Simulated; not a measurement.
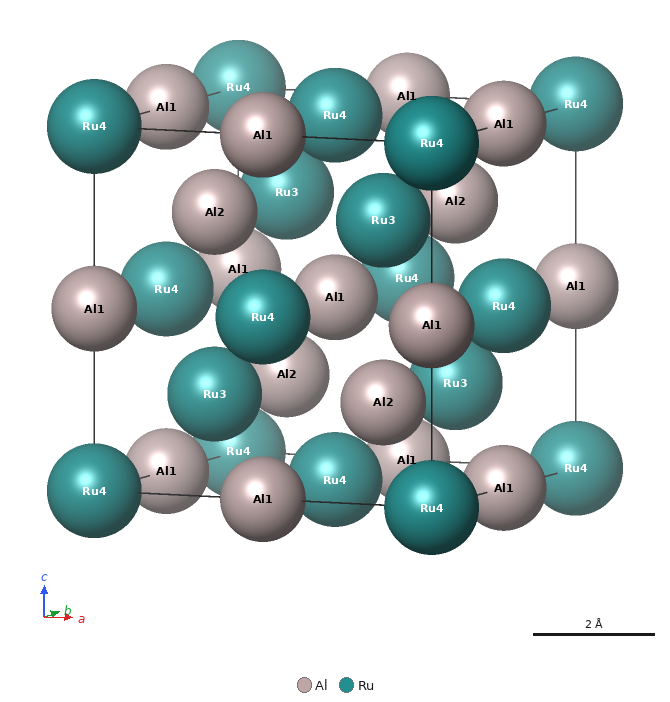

Figure 1. The input geometry (spheres-only view of the cell 4 times as large as that of the calculation, set on its symmetry axes, seen slightly off an axis; atoms are numbered from 1 in the order of the input).

Single-point calculation of AlRu

The run: single-point calculation of AlRu (Fd-3m, 4 atoms in the cell). Method and program: DFT, PBE, plane waves, PAW, no spin polarisation.

The structure was made by a generator, so it may or may not be a known phase. Figures and captions count atoms from 1; the log counts them from 0 in places.

### The program's output
```
Engine: dft, x86_64-unknown-linux-gnu
Pseudopotentials: kind: paw
Pseudopotential: Al, paw, valence charge 3, recommended cutoff 420 eV (normal), Al.paw
Pseudopotential: Ru, paw, valence charge 16, recommended cutoff 420 eV (normal), Ru.paw
Functional definition: PBE
  parameter kappa = 0.804
  parameter beta = 0.06672455060314922
  exchange = pbe_x(kappa = kappa, mu = beta*pi^2/3)
  correlation = pbe_c(beta = beta)
Crystal: 4 atoms, lattice volume = 56.682 Å³
Basis set: ecut = 420 eV, 1067 PW (Γ), exchange–correlation on 60×60×60 points (8 copies of the dense FFT grid, shifted against one another)
Bands: 23, of which v1, the nominal top of the filled ones, is band 19 counted from 1 (18 counted from 0)
Symmetry: 48 space group operations
Space group: Fd-3m (ITA 227), of the structure as read, at distance tolerance 3.8e-5 Å
k-points: 104 of 2744
Non-local potential: Al, projectors of the file, l = 0: 2, l = 1: 2, l = 2: 1
Non-local potential: Ru, projectors of the file, l = 0: 3, l = 1: 2, l = 2: 2, l = 3: 1
PAW form: soft (Blöchl's): semilocal exchange-correlation on the pseudo side does not see the compensation charge
PAW one-centre angular grid: Al, 110 points (default); XC on 64 Gauss nodes
PAW one-centre angular grid: Ru, 590 points (default); XC on 64 Gauss nodes
Initial density: superposition of atomic densities (neutral atoms: chi_scale 0, normalization atom), corrected by the library's trained network
Initial wavefunctions: pseudopotential atomic-orbital guess
Functional: x = pbe(κ = 0.804, μ = 0.2195149727645171), c = pbe(β = 0.06672455060314922)
SCF iter   1: F=—  HF=-12833.009960 eV  |F-HF|=—  |Δ(HF+E_count)|=         —  Δρ=6.20e-3  dr2=7.89e-3  ethr=1.77e-3  ⟨swp⟩=5.9  Hψ=10393  notcnv=0
preconditioner: auto → Kerker (q_TF=auto, 2.552 Å⁻¹)  [metal: Δε(μ)=0.007 eV  Ē_g=5.203 eV  σ=0.005 eV  W_gap=0.33  n_scr=14 (ndim 8)  ℏωp=23.1 eV  f_vac=0.000  D(μ)=2.88/eV (n_scr^D=26)]
SCF iter   2: F=—  HF=-12833.009992 eV  |F-HF|=—  |Δ(HF+E_count)|=   3.23e-5  Δρ=3.49e-3  dr2=2.67e-3  ethr=2.08e-5  ⟨swp⟩=2.1  Hψ=4387  notcnv=0  defer=28
SCF iter   3: F=—  HF=-12833.009678 eV  |F-HF|=—  |Δ(HF+E_count)|=   3.14e-4  Δρ=3.73e-4  dr2=4.20e-5  ethr=7.02e-6  ⟨swp⟩=2.0  Hψ=2840  notcnv=0  defer=43
SCF iter   4: F=—  HF=-12833.009684 eV  |F-HF|=—  |Δ(HF+E_count)|=   5.74e-6  Δρ=9.52e-5  dr2=1.75e-6  ethr=1.11e-7  ⟨swp⟩=2.6  Hψ=3668  notcnv=0  defer=43
SCF iter   5: F=—  HF=-12833.009684 eV  |F-HF|=—  |Δ(HF+E_count)|=   1.69e-7  Δρ=1.41e-5  dr2=1.12e-7  ethr=4.60e-9  ⟨swp⟩=2.1  Hψ=3496  notcnv=0  defer=43
SCF iter   6: F=-12833.009684 eV  HF=-12833.009684 eV  |F-HF|=1.22e-9  |Δ(HF+E_count)|=   1.28e-8  Δρ=3.29e-6  dr2=2.26e-9  ethr=2.63e-10  ⟨swp⟩=5.0  Hψ=7862  notcnv=0
SCF 1 converged in 6 iterations: F = -12833.009684 eV  dr2 = 2.26e-9
  greatest PAW one-centre occupation: 0.998 electrons in one spin orbital (limit 2), on the Ru atom at site 3 (counted from 0), in its partial waves of l = 0
```

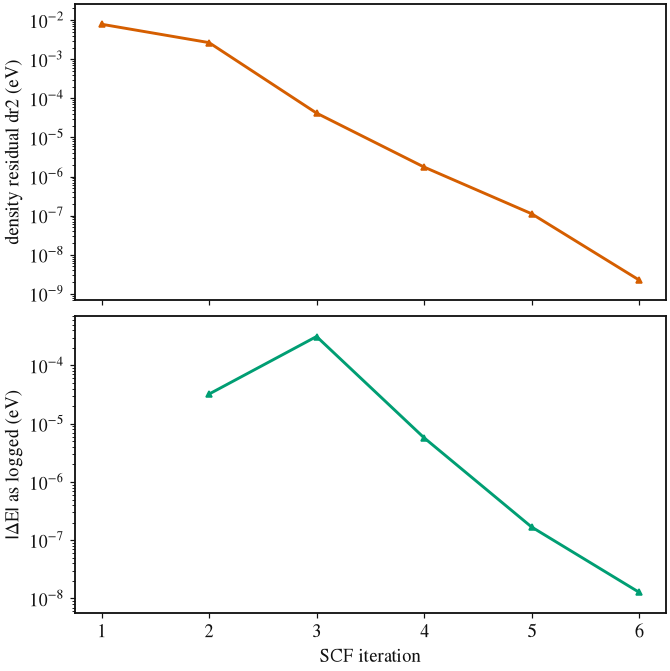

Figure 2. Convergence of the self-consistent field: density residual dr2 and size of the energy change against the SCF iteration. The residual falls at every step.

```
SCF converged after 6 iterations
Free energy (F): -12833.009684 eV
Harris-Foulkes:  -12833.009684 eV  (|F-HF|=1.22e-9)
Internal energy: -12833.009451 eV  (E = F + TS)
E sigma→0 (E₀):  -12833.009567 eV
Entropy (-TS):   -0.000233 eV (-0.058 meV/atom)
Fermi energy:    15.957132 eV
--- Per-component energies (eV) ---
  E_band       = -273.241828
  E_kinetic    = 1080.469279
  E_local      = -3934.285776  (includes V_loc(G=0)·N_el)
  E_nonlocal   = 709.248388
  E_hartree    = 1431.306567
  E_xc         = -462.003046
  E_vxc        = -538.238630  (∫ρ·V_xc dr)
  E_paw        = -7857.897690  (= ΣΔE_a)
  E_vpaw       = -453.045697  (= ΣTr[D̂ρ^β])
  E_aug_tail   = -0.000373  (compensation charges beyond the density's cutoff)
  E_ewald      = -3799.846801
  E_smearing   = -0.000233  (= −TS)
  E_closure    = -0.000000  (closes the sum)
  Σ components = -12833.009684   (vs F -12833.009684, Δ=0.00e0)
--- Forces (eV/Å), atoms counted from 1 ---
  atom   1  Al    -0.00000000     0.00000000    -0.00000000
  atom   2  Al    -0.00000000     0.00000000     0.00000000
  atom   3  Ru     0.00000000    -0.00000000     0.00000000
  atom   4  Ru     0.00000000     0.00000000     0.00000000
  max |Σ_I F_I| component: 1.91e-17 eV/Å
--- Stress (GPa, compression-positive) ---
       -0.068335       0.000000       0.000000
        0.000000      -0.068335       0.000000
        0.000000      -0.000000      -0.068335
  P = ⅓ Tr σ = -0.0683 GPa (-0.683 kbar)
--- Band table (eV; the first three rows and the last of 104) ---
  k-point 0: bands = ["-56.7365", "-56.5928", "-26.8665", "-26.8665", "-26.8665", "-26.5316", "-26.5316", "-26.5316", "5.5763", "11.9059", "11.9059", "12.0388", "12.0388", "12.0388", "13.1303", "13.1303", "13.1303", "16.3186", "16.3186", "18.5184", "18.5184", "18.5184", "19.2420"]
  k-point 1: bands = ["-56.7352", "-56.5942", "-26.8685", "-26.8685", "-26.8661", "-26.5323", "-26.5296", "-26.5296", "5.6441", "11.7129", "11.7129", "12.0135", "12.2718", "12.2718", "12.9757", "13.1209", "13.1209", "16.3076", "16.3076", "18.2689", "18.5604", "18.5604", "19.6998"]
  k-point 2: bands = ["-56.7313", "-56.5981", "-26.8739", "-26.8739", "-26.8649", "-26.5344", "-26.5242", "-26.5242", "5.8448", "11.5164", "11.5164", "11.9018", "12.5576", "12.5576", "12.6084", "13.1244", "13.1244", "16.2722", "16.2722", "18.0367", "18.6801", "18.6801", "19.8174"]
  k-point 103: bands = ["-56.6648", "-56.6648", "-26.9398", "-26.9398", "-26.7012", "-26.7012", "-26.4598", "-26.4598", "8.8900", "8.8900", "11.4529", "11.4529", "12.5191", "12.5191", "13.2143", "13.2143", "14.9318", "14.9318", "15.5054", "15.5054", "15.9167", "15.9167", "21.1024"]
```

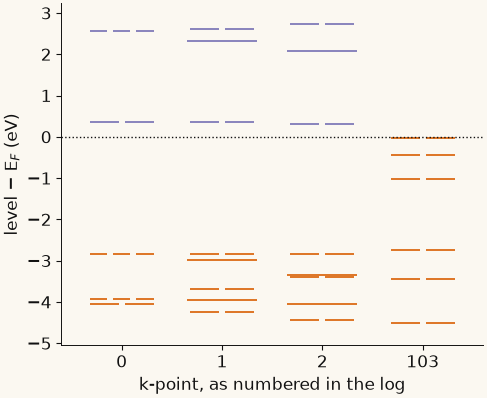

Figure 3. Kohn–Sham levels near the Fermi level (dotted) at the few k-points that the log prints; levels within 0.02 eV of each other stand side by side. The system is metallic on the full mesh.

The run was set up as follows.

### Input file
```yaml
crystal:
  lattice:
    - [0.0, 3.0488721145, 3.0488721145]
    - [3.0488721145, 0.0, 3.0488721145]
    - [3.0488721145, 3.0488721145, 0.0]
  atoms:
    - { symbol: Al, position: [0.5, 0.5, 0.5] }
    - { symbol: Al, position: [0.75, 0.75, 0.75] }
    - { symbol: Ru, position: [0.25, 0.25, 0.25] }
    - { symbol: Ru, position: [0.0, 0.0, 0.0] }
basis:
  ecutwfc: 420
  ecutrho_ratio: 4
kpoints:
  mp_grid: { grid: [14, 14, 14] }
hamiltonian:
  xc: pbe
scf:
  occupations: { method: fermi_dirac, width: 0.005 }
output:
  forces: true
  eigenvalues: true
  stress: true
```

Launch command:
```bash
dft run input.yaml --threads 1 --pin off --max-ram 2560MiB --backend cpu --events-out ev --progress --plain --runs-dir out
```

### Summary

| quantity | value |
| --- | --- |
| outcome | converged |
| space group (tolerance 0.01 Å) | Fd-3m (227) |
| electrons treated | 38 |
| free energy | −12833.0097 eV |
| Fermi energy | 15.957 eV |
| gap on the k-point mesh | none (metallic) |
| pressure | −0.07 GPa |
| largest force (length of the vector) | under 0.001 eV/Å |
| hardware | 1 thread of Intel Xeon @ 2.50GHz (Skylake/Cascade Lake), 128 GiB of memory available, shared host |
| wall time | 5.7 s |
| peak memory | 0.45 GiB |

Settings chosen away from the usual ones: basis.ecutrho_ratio set to 4; scf.occupations.method set to fermi_dirac (from gaussian); scf.occupations.width set to 0.005 (from 0.1).
